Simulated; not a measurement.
# Structure of AlGa₂As₃

AlGa₂As₃, tetragonal, space group I4̄m2 (No. 119); a = 3.970 Å and c = 16.822 Å. Cell and atoms were relaxed with LDA.

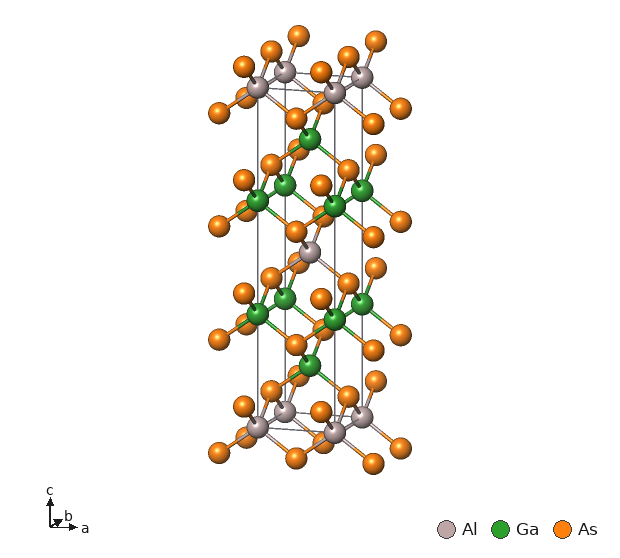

Thin lines mark the conventional cell. Atoms beyond the cell are drawn where they complete the neighbours of those inside.

## Questions

1. How many As atoms surround each Al, and how are they arranged?
2. How many As atoms surround each Ga, and how are they arranged?

## Answers

1. Four As, at the corners of a regular tetrahedron, 2.43 Å away.
2. Four As, at the corners of a regular tetrahedron, 2.43 Å away.

This arrangement was built for the calculation; it isn't taken from a measured crystal.

The run (cell relaxation, LDA, AlGa2As3, 6 atoms, k-mesh 8×8×8, cutoff 420 eV) took 42 s on 4 threads of Arm Neoverse V1, shared host.
